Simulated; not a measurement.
For At in [Xe] 4f14 5d10 6s2 6p5, the spin moment of the 6p shell is fixed at a series of values. Computed with the in-house radial solver: scalar-relativistic Kohn-Sham, PBE, spin-polarised, spherical densities, point nucleus. Wanted, and plotted below: the energy and the exchange splitting.

The energy falls with the moment, to −0.146 eV at M = 1 μB, the largest moment run; with one electron or hole in the shell the exact energy would hardly depend on M, so most of the fall is the functional's fractional-spin error. A fit E = −I M²/4 gives an exchange integral I of about 0.58 eV, and the exchange splitting grows nearly in proportion to M, to 0.583 eV (0.58 eV per μB).

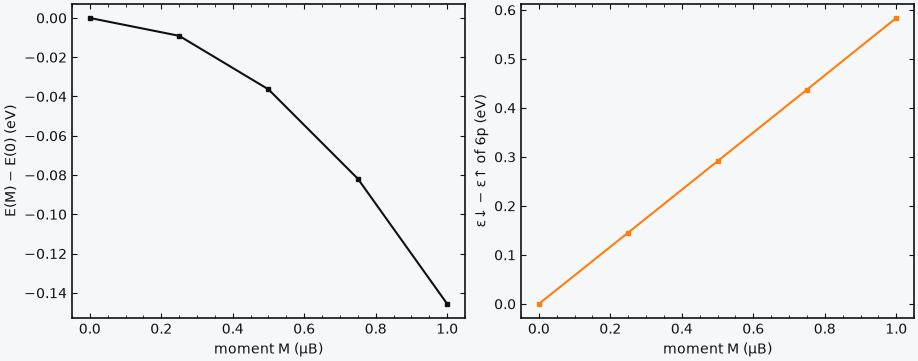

Time and hardware: 5 timed runs behind this needed 0.42 to 0.43 s of wall time each (median 0.43 s), on one thread (processor not recorded).
